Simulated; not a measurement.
Single-point calculation, with input and output: Ta3N

Ta3N (8 atoms in the cell), computed with DFT PBE, scalar-relativistic, plane waves, PAW, spin-polarised.

The structure was made by swapping elements on the sites of another compound; it need not be a known phase. It belongs to a series of runs on one base structure; here: Ni3Sn (D0_19) type (P6_3/mmc, No. 194). Figures and captions count atoms from 1; the log counts them from 0 in places.

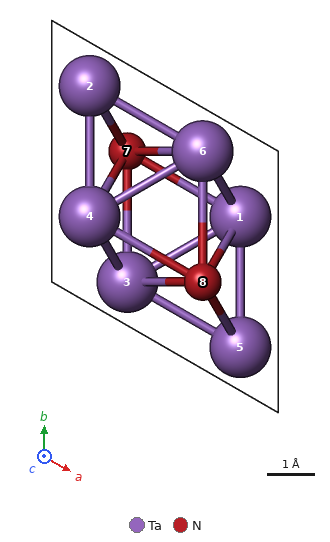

*The input geometry (ball-and-stick view of the cell of the calculation, along the c axis; atoms are numbered from 1 in the order of the input).*

### The input
```yaml
crystal:
  lattice:
    - [5.5804724955, 0.0, 0.0]
    - [-2.7902362478, 4.8328309462, 0.0]
    - [0.0, 0.0, 4.4791902017]
  atoms:
    - { symbol: Ta, position: [0.833, 0.666, 0.25], spin: 1.0 }
    - { symbol: Ta, position: [0.167, 0.833, 0.75], spin: 1.0 }
    - { symbol: Ta, position: [0.334, 0.167, 0.25], spin: 1.0 }
    - { symbol: Ta, position: [0.167, 0.334, 0.75], spin: 1.0 }
    - { symbol: Ta, position: [0.833, 0.167, 0.25], spin: 1.0 }
    - { symbol: Ta, position: [0.666, 0.833, 0.75], spin: 1.0 }
    - { symbol: "N", position: [0.3333333333, 0.6666666667, 0.25] }
    - { symbol: "N", position: [0.6666666667, 0.3333333333, 0.75] }
basis:
  ecutwfc: 420
kpoints:
  mp_grid: { grid: [6, 6, 4] }
hamiltonian:
  xc: pbe
scf:
  occupations: { method: gaussian, width: 0.1 }
  lower_state_search: "off"
output:
  forces: true
  stress: true
  eigenvalues: true
  populations: true
magnetization:
  spin_polarized: true
```

Machine: 1 thread of Intel Xeon (Granite Rapids), 192 GiB of memory available, shared host.

Command:
```bash
dft run input.yaml --threads 1 --pin off --max-ram 2560MiB --backend cpu --events-out ev --progress --plain --runs-dir out
```

### Log
```
Engine: dft, x86_64-unknown-linux-gnu
Pseudopotentials: kind: paw
Pseudopotential: Ta, paw, valence charge 13, recommended cutoff 420 eV (normal), Ta.paw
Pseudopotential: N, paw, valence charge 5, recommended cutoff 420 eV (normal), N.paw
Functional definition: PBE
  parameter kappa = 0.804
  parameter beta = 0.06672455060314922
  exchange = pbe_x(kappa = kappa, mu = beta*pi^2/3)
  correlation = pbe_c(beta = beta)
Crystal: 8 atoms, lattice volume = 120.801 Å³
Basis set: ecut = 420 eV, 2355 PW (Γ), exchange–correlation on 80×80×60 points (8 copies of the dense FFT grid, shifted against one another)
Bands: 57, of which v1, the nominal top of the filled ones, is band 44 counted from 1 (43 counted from 0)
Symmetry: 24 space group operations
Space group: P63/mmc (ITA 194), of the structure as read, at distance tolerance 4.9e-5 Å
Magnetic group: BNS 194.263 (UNI 1493), of the structure as read, at distance tolerance 4.9e-5 Å
k-points: 21 of 144
Non-local potential: Ta, projectors of the file, l = 0: 3, l = 1: 2, l = 2: 2, l = 3: 1
Non-local potential: N, projectors of the file, l = 0: 2, l = 1: 2, l = 2: 1
PAW form: soft (Blöchl's): semilocal exchange-correlation on the pseudo side does not see the compensation charge
PAW one-centre angular grid: Ta, 590 points (default); XC on 64 Gauss nodes
PAW one-centre angular grid: N, 110 points (default); XC on 64 Gauss nodes
Initial density: superposition of atomic densities (chi_scale 0.1, normalization cell, long waves kept (reshape's long-wave potential 0.04 eV rms))
Starting moments: Σ|m| = 6 μB on 6 of 8 sites
Initial wavefunctions: pseudopotential atomic-orbital guess
Functional: x = pbe(κ = 0.804, μ = 0.2195149727645171), c = pbe(β = 0.06672455060314922)
SCF iter   1: F=—  HF=-60362.314460 eV  |F-HF|=—  |Δ(HF+E_count)|=         —  Δρ=8.97e-2 (↑8.16e-2 ↓8.97e-2)  dr2=6.27e1  dr2_m=1.75e0  M=1.050 μB ∫|m|=1.145 μB  β_m=0.30  ethr=3.10e-3  ⟨swp⟩=6.1  Hψ=9181  notcnv=0
preconditioner: auto → Kerker (q_TF=auto, 2.588 Å⁻¹)  [metal: Δε(μ)=0.020 eV  Ē_g=6.015 eV  σ=0.100 eV  W_gap=0.11  n_scr=26 (ndim 8)  ℏωp=21.4 eV  f_vac=0.000  D(μ)=5.22/eV (n_scr^D=44)]
spin=Collinear: Kerker preconditioning applied to the charge; magnetization (m = ρ↑ − ρ↓) channel mixes plain (no charge-response kernel on spin).
SCF iter   2: F=—  HF=-60355.610212 eV  |F-HF|=—  |Δ(HF+E_count)|=    6.70e0  Δρ=4.19e-2 (↑4.01e-2 ↓4.19e-2)  dr2=1.47e1  dr2_m=7.93e-1  M=1.382 μB ∫|m|=1.429 μB  β_m=0.30  ethr=3.10e-3  ⟨swp⟩=3.2  Hψ=4219  notcnv=0  defer=225
SCF iter   3: F=—  HF=-60354.023702 eV  |F-HF|=—  |Δ(HF+E_count)|=    1.59e0  Δρ=2.73e-2 (↑2.73e-2 ↓2.47e-2)  dr2=3.27e0  dr2_m=3.91e-1  M=1.479 μB ∫|m|=1.487 μB  β_m=0.30  ethr=3.10e-3  ⟨swp⟩=3.3  Hψ=3828  notcnv=0  defer=216
SCF iter   4: F=—  HF=-60353.421434 eV  |F-HF|=—  |Δ(HF+E_count)|=   6.02e-1  Δρ=1.87e-2 (↑1.57e-2 ↓1.87e-2)  dr2=6.09e-1  dr2_m=2.40e-1  M=1.081 μB ∫|m|=1.090 μB  β_m=0.30  ethr=3.10e-3  ⟨swp⟩=3.0  Hψ=3812  notcnv=0  defer=204
SCF iter   5: F=—  HF=-60353.392284 eV  |F-HF|=—  |Δ(HF+E_count)|=   2.91e-2  Δρ=1.18e-2 (↑1.18e-2 ↓1.13e-2)  dr2=7.17e-2  dr2_m=1.30e-1  M=0.969 μB ∫|m|=0.977 μB  β_m=0.30  ethr=6.92e-4  ⟨swp⟩=2.6  Hψ=3729  notcnv=0  defer=195
SCF iter   6: F=—  HF=-60353.411254 eV  |F-HF|=—  |Δ(HF+E_count)|=   1.90e-2  Δρ=8.31e-3 (↑8.31e-3 ↓8.30e-3)  dr2=1.37e-2  dr2_m=7.39e-2  M=0.839 μB ∫|m|=0.845 μB  β_m=0.30  ethr=8.15e-5  ⟨swp⟩=2.1  Hψ=3457  notcnv=0  defer=189
SCF iter   7: F=—  HF=-60353.425086 eV  |F-HF|=—  |Δ(HF+E_count)|=   1.38e-2  Δρ=6.22e-3 (↑6.22e-3 ↓6.10e-3)  dr2=3.00e-4  dr2_m=4.19e-2  M=0.742 μB ∫|m|=0.746 μB  β_m=0.30  ethr=1.55e-5  ⟨swp⟩=2.0  Hψ=2937  notcnv=0  defer=189
Mixer restart at iter 7: flushing history
spin-set hold released at iteration 7 (site moments contracting): the magnetisation degrees of freedom join the quasi-Newton model from the next iteration; the mixer history was flushed
SCF iter   8: F=—  HF=-60353.434565 eV  |F-HF|=—  |Δ(HF+E_count)|=   9.48e-3  Δρ=4.72e-3 (↑4.72e-3 ↓4.67e-3)  dr2=2.13e-4  dr2_m=2.43e-2  M=0.659 μB ∫|m|=0.663 μB  β_m=0.65  ethr=3.41e-7  ⟨swp⟩=2.0  Hψ=2996  notcnv=0  defer=189
SCF iter   9: F=—  HF=-60353.451723 eV  |F-HF|=—  |Δ(HF+E_count)|=   1.72e-2  Δρ=7.91e-4 (↑7.77e-4 ↓7.91e-4)  dr2=1.33e-4  dr2_m=6.51e-4  M=0.314 μB ∫|m|=0.315 μB  β_m=0.82  ethr=2.42e-7  ⟨swp⟩=3.0  Hψ=4568  notcnv=0  defer=189
SCF iter  10: F=—  HF=-60353.453372 eV  |F-HF|=—  |Δ(HF+E_count)|=   1.65e-3  Δρ=5.59e-4 (↑5.27e-4 ↓5.59e-4)  dr2=3.29e-4  dr2_m=2.72e-4  M=0.209 μB ∫|m|=0.210 μB  β_m=0.91  ethr=1.51e-7  ⟨swp⟩=2.5  Hψ=4158  notcnv=0  defer=189
SCF iter  11: F=—  HF=-60353.454305 eV  |F-HF|=—  |Δ(HF+E_count)|=   9.33e-4  Δρ=2.88e-4 (↑2.52e-4 ↓2.88e-4)  dr2=1.37e-4  dr2_m=5.82e-5  M=0.095 μB ∫|m|=0.096 μB  β_m=0.96  ethr=1.51e-7  ⟨swp⟩=2.5  Hψ=4155  notcnv=0  defer=189
SCF iter  12: F=—  HF=-60353.454523 eV  |F-HF|=—  |Δ(HF+E_count)|=   2.18e-4  Δρ=9.43e-5 (↑8.63e-5 ↓9.43e-5)  dr2=5.08e-6  dr2_m=8.28e-6  M=0.030 μB ∫|m|=0.030 μB  β_m=0.98  ethr=1.51e-7  ⟨swp⟩=2.0  Hψ=3789  notcnv=0  defer=189
SCF iter  13: F=—  HF=-60353.454549 eV  |F-HF|=—  |Δ(HF+E_count)|=   2.60e-5  Δρ=1.13e-5 (↑9.96e-6 ↓1.13e-5)  dr2=2.70e-8  dr2_m=1.19e-7  M=-0.001 μB ∫|m|=0.002 μB  β_m=0.99  ethr=1.14e-10  ⟨swp⟩=12.2  Hψ=13509  notcnv=0
iter 14 did not close the SCF: its close was put off for a magnetic moment that had not settled (scf_convergence_deferred on its scf_iter line)
SCF iter  14: F=-60353.454549 eV  HF=-60353.454549 eV  |F-HF|=1.19e-8  |Δ(HF+E_count)|=   2.52e-7  Δρ=3.20e-6 (↑3.20e-6 ↓2.36e-6)  dr2=3.20e-9  dr2_m=8.16e-9  M=-0.001 μB ∫|m|=0.001 μB  β_m=0.99  ethr=3.07e-11  ⟨swp⟩=4.1  Hψ=7077  notcnv=0
iter 15 did not close the SCF: its close was put off for a magnetic moment that had not settled (scf_convergence_deferred on its scf_iter line)
SCF iter  15: F=-60353.454549 eV  HF=-60353.454549 eV  |F-HF|=4.51e-10  |Δ(HF+E_count)|=   3.15e-8  Δρ=5.73e-7 (↑4.96e-7 ↓5.73e-7)  dr2=5.36e-11  dr2_m=2.99e-10  M=0.000 μB ∫|m|=0.000 μB  β_m=1.00  ethr=3.64e-12  ⟨swp⟩=1.1  Hψ=7317  notcnv=0
SCF iter  16: F=-60353.454549 eV  HF=-60353.454549 eV  |F-HF|=7.28e-12  |Δ(HF+E_count)|=  8.29e-10  Δρ=8.68e-8 (↑7.83e-8 ↓8.68e-8)  dr2=1.89e-12  dr2_m=6.86e-12  M=-0.000 μB ∫|m|=0.000 μB  ethr=1.00e-12  ⟨swp⟩=1.0  Hψ=5619  notcnv=0
WARN: the starting moments were not kept: the SCF closed with an absolute magnetisation of 1.0e-5 μB, where they sum to 6 μB in size (6 sites). That is at most 0.1 of that sum. Measured as dr2_m measures the in/out step, that magnetisation stands 3.9e-12 eV from none, at or under the dr2_threshold of 1.0e-7 eV: it is no larger than a step whose dr2_m would equal this threshold. The system may hold no moment; this SCF shows only that its start led to no more than that. To try another start: raise the starting moments (crystal.atoms[].spin, magnetization.per_species, magnetization.initial_magnetization, or on a non-collinear deck that types none of these the spinor_matrix: blocks that start its atoms; where the total moment is fixed, keep their sum and leave initial_magnetization as it is; typed ones take the place of any that the run laid by itself, positive ones on a crystal's lanthanoids without a Hubbard term where scf.initial_density.shell_occupations: [] is typed) or, if the notice of its spin-set hold's release reads "site moments contracting" or "site moments show no strong build", lengthen the hold (scf.mixing.spin_hold: { on: { confirm: 4 } }). Each may lead to a state that holds a moment. A second SCF, from the converged charge density, with the starting moments and any scf.initial_density.shell_occupations laid on it anew, would have followed, and was not run: the deck does not ask for one (magnetization.retry_lost_moments is false, the default). To let it run, set magnetization.retry_lost_moments: true and run the deck again, where that key's refused combinations let it; where memory then withholds it, that run's warning says so.
SCF 1 converged in 16 iterations: F = -60353.454549 eV  dr2 = 1.89e-12
  greatest PAW one-centre occupation: 1.000 electrons in one spin orbital (limit 2), on the Ta atom at site 5 (counted from 0), in its partial waves of l = 0
```

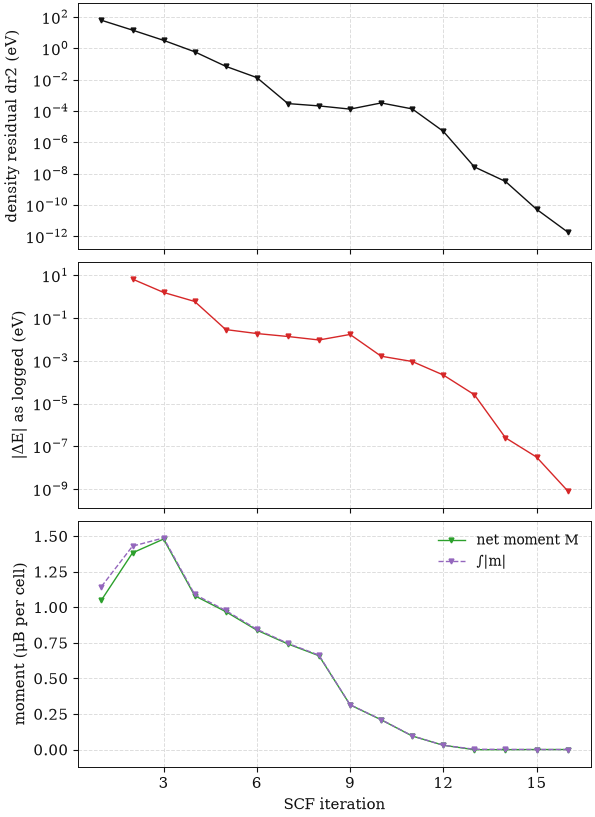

*Convergence of the self-consistent field: density residual dr2, size of the energy change and magnetic moment against the SCF iteration.*

The residual comes down, with one marked jump up, by a factor of about 2.5, at step 10. The net moment goes from 1.1 to 0.0 μB per cell, and ∫|m| falls to zero.

```
SCF converged after 16 iterations
Magnetization: -0.0000 μB (44.0000 up, 44.0000 down)
Absolute magnetization: 0.0000 μB (∫|ρ↑−ρ↓|, with the PAW one-centre terms)
Spin contamination: 0.0000 ħ² per cell (⟨S²⟩ above its minimum at these occupations)
Per-site moments (μB) at R_I (Å): [(-1.0212416403897921e-7, 1.1372255792261858), (-1.021241640291726e-7, 1.1372255792261854), (-1.0212416407413159e-7, 1.1372255792261858), (-1.0212416417948842e-7, 1.1372255792261858), (-1.021241639892853e-7, 1.1372255792261856), (-1.0212416403727392e-7, 1.1372255792261858), (2.838326407061619e-7, 1.1372255792261854), (2.838326406234339e-7, 1.1372255792261856)]
Free energy (F): -60353.454549 eV
Harris-Foulkes:  -60353.454549 eV  (|F-HF|=7.28e-12)
Internal energy: -60353.401318 eV  (E = F + TS)
E sigma→0 (E₀):  -60353.427934 eV
Entropy (-TS):   -0.053231 eV (-6.654 meV/atom)
Fermi energy:    18.267528 eV
--- Per-component energies (eV) ---
  E_band       = -580.352120
  E_kinetic    = 2452.499184
  E_local      = -3663.679421  (includes V_loc(G=0)·N_el)
  E_nonlocal   = 190.605198
  E_hartree    = 1265.432939
  E_xc         = -1429.604021
  E_vxc        = -1375.507732  (∫ρ·V_xc dr)
  E_paw        = -50633.919372  (= ΣΔE_a)
  E_vpaw       = -715.136335  (= ΣTr[D̂ρ^β])
  E_aug_tail   = 0.001141  (compensation charges beyond the density's cutoff)
  E_ewald      = -8534.736965
  E_smearing   = -0.053231  (= −TS)
  E_closure    = -0.000000  (closes the sum)
  Σ components = -60353.454549   (vs F -60353.454549, Δ=0.00e0)
--- Forces (eV/Å), atoms counted from 1 ---
  atom   1  Ta     0.00000000    -0.07553232     0.00000000
  atom   2  Ta     0.06541291    -0.03776616     0.00000000
  atom   3  Ta     0.06541291     0.03776616     0.00000000
  atom   4  Ta    -0.00000000     0.07553232     0.00000000
  atom   5  Ta    -0.06541291     0.03776616     0.00000000
  atom   6  Ta    -0.06541291    -0.03776616     0.00000000
  atom   7  N     -0.00000000    -0.00000000     0.00000000
  atom   8  N      0.00000000     0.00000000     0.00000000
  max |Σ_I F_I| component: 3.47e-17 eV/Å
--- Stress (GPa, compression-positive) ---
        1.385659       0.000000       0.000000
        0.000000       1.385659       0.000000
        0.000000       0.000000      13.348716
  P = ⅓ Tr σ = 5.3733 GPa (53.733 kbar)
--- Band table (eV; the first three rows and the last of 42) ---
  k-point 0 ↑: bands = ["-49.2351", "-49.0900", "-49.0900", "-49.0764", "-49.0124", "-49.0124", "-16.6237", "-16.4620", "-16.2710", "-16.1699", "-16.1699", "-16.0490", "-16.0490", "-15.9443", "-15.9443", "-15.6865", "-15.2889", "-15.2889", "-15.2104", "-15.1264", "-15.1264", "-15.1216", "-15.1216", "-15.0882", "3.8328", "4.3196", "12.3383", "12.9035", "13.8031", "13.8031", "14.0954", "14.0954", "14.1135", "14.5696", "15.0539", "15.0539", "15.4594", "16.2303", "16.2303", "16.4739", "16.7614", "16.7614", "17.9835", "18.1662", "18.5239", "18.5239", "19.3085", "20.0282", "20.0282", "21.7151", "21.7151", "21.8999", "21.8999", "22.3232", "22.4996", "22.4996", "22.5360"]
  k-point 1 ↑: bands = ["-49.2121", "-49.0998", "-49.0787", "-49.0787", "-49.0238", "-49.0238", "-16.6028", "-16.4995", "-16.3413", "-16.3413", "-16.1837", "-16.1837", "-16.0943", "-15.6446", "-15.6446", "-15.6195", "-15.2829", "-15.2708", "-15.2694", "-15.2694", "-15.1329", "-15.1329", "-15.1126", "-15.1126", "3.9928", "4.2899", "11.7932", "13.1641", "13.8714", "14.0493", "14.0493", "14.2303", "14.2303", "15.1229", "15.1229", "15.3722", "15.3892", "15.3892", "16.1671", "16.2828", "17.2975", "17.2975", "17.8589", "17.8589", "18.2325", "18.4108", "18.8798", "20.8560", "20.8560", "21.0182", "21.0182", "21.1010", "21.1906", "21.1906", "21.9334", "21.9334", "23.2609"]
  k-point 2 ↑: bands = ["-49.1562", "-49.1562", "-49.0513", "-49.0513", "-49.0513", "-49.0513", "-16.5536", "-16.5536", "-16.3593", "-16.3593", "-16.3593", "-16.3593", "-15.6913", "-15.6913", "-15.4539", "-15.4539", "-15.3390", "-15.3390", "-15.3390", "-15.3390", "-15.1364", "-15.1364", "-15.1364", "-15.1364", "4.2083", "4.2083", "12.0031", "12.0031", "14.2406", "14.2406", "14.2406", "14.2406", "15.4569", "15.4569", "15.4569", "15.4569", "15.5729", "15.5729", "16.3548", "16.3548", "16.8542", "16.8542", "16.8542", "16.8542", "17.7077", "17.7077", "20.6533", "20.6533", "20.6533", "20.6533", "20.9012", "20.9012", "21.4840", "21.4840", "22.7498", "22.7498", "22.7498"]
  k-point 20 ↓: bands = ["-49.1054", "-49.1054", "-49.1025", "-49.1025", "-49.0513", "-49.0513", "-16.2994", "-16.2994", "-16.2201", "-16.2201", "-16.1427", "-16.1427", "-15.7623", "-15.7623", "-15.7259", "-15.7259", "-15.4490", "-15.4490", "-15.4240", "-15.4240", "-15.2272", "-15.2272", "-15.1980", "-15.1980", "4.4012", "4.4012", "12.3488", "12.3488", "13.3942", "13.3942", "14.2456", "14.2456", "14.5566", "14.5566", "16.2854", "16.2854", "16.5123", "16.5123", "16.8119", "16.8119", "18.0922", "18.0922", "18.6016", "18.6016", "18.8106", "18.8106", "19.5179", "19.5179", "19.9557", "19.9557", "20.4163", "20.4163", "20.6682", "20.6682", "21.3920", "21.3920", "21.5496"]
--- Löwdin populations: 8 sites ---
  site symbol       q [e]    m [muB]
     0     Ta     12.6882    -0.0000
     1     Ta     12.6882    -0.0000
     2     Ta     12.6882    -0.0000
     3     Ta     12.6882    -0.0000
     4     Ta     12.6882    -0.0000
     5     Ta     12.6882    -0.0000
     6      N      5.7341     0.0000
     7      N      5.7341     0.0000
  spilling = 0.004574 (of n_electrons = 88.000000)
```

### File populations.tsv
```
# site	symbol	l	j	q_up	q_dn
# orbitals = lowdin
# n_electrons = 88.000000
# spilling = 0.004574
0	Ta	0_5S	-	0.972205	0.972205
0	Ta	0_6S	-	0.373799	0.373799
0	Ta	1_5P	-	2.980614	2.980614
0	Ta	2_5D	-	2.017492	2.017492
1	Ta	0_5S	-	0.972205	0.972205
1	Ta	0_6S	-	0.373799	0.373799
1	Ta	1_5P	-	2.980614	2.980614
1	Ta	2_5D	-	2.017492	2.017492
2	Ta	0_5S	-	0.972205	0.972205
2	Ta	0_6S	-	0.373799	0.373799
2	Ta	1_5P	-	2.980614	2.980614
2	Ta	2_5D	-	2.017492	2.017492
3	Ta	0_5S	-	0.972205	0.972205
3	Ta	0_6S	-	0.373799	0.373799
3	Ta	1_5P	-	2.980614	2.980614
3	Ta	2_5D	-	2.017492	2.017492
4	Ta	0_5S	-	0.972205	0.972205
4	Ta	0_6S	-	0.373799	0.373799
4	Ta	1_5P	-	2.980614	2.980614
4	Ta	2_5D	-	2.017492	2.017492
5	Ta	0_5S	-	0.972205	0.972205
5	Ta	0_6S	-	0.373799	0.373799
5	Ta	1_5P	-	2.980614	2.980614
5	Ta	2_5D	-	2.017492	2.017492
6	N	0_2S	-	0.900446	0.900446
6	N	1_2P	-	1.966595	1.966594
7	N	0_2S	-	0.900446	0.900446
7	N	1_2P	-	1.966595	1.966594
```

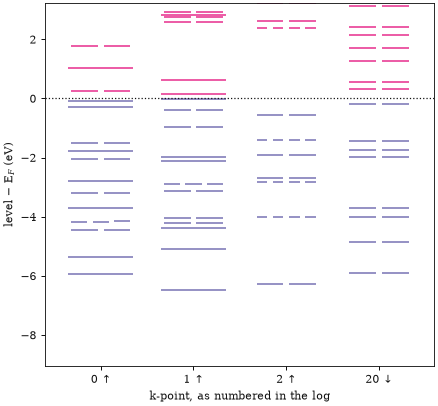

*Kohn–Sham levels near the Fermi level (dotted) at the few k-points that the log prints; levels within 0.02 eV of each other stand side by side.*

The system is metallic on the full mesh.

### Key numbers

```tsv
quantity	value
outcome	converged
space group (tolerance 0.01 Å)	P6₃/mmc (194)
electrons treated	88
free energy	−60353.4545 eV
Fermi energy	18.268 eV
gap on the k-point mesh	none (metallic)
net moment of the cell	0.00 μB
integrated absolute moment	0.00 μB
pressure	5.37 GPa
largest force (length of the vector)	0.076 eV/Å
wall time	18 s
peak memory	0.56 GiB
```

The program warns: some starting moments were not kept. Spin–orbit coupling is left out, which matters for Ta.
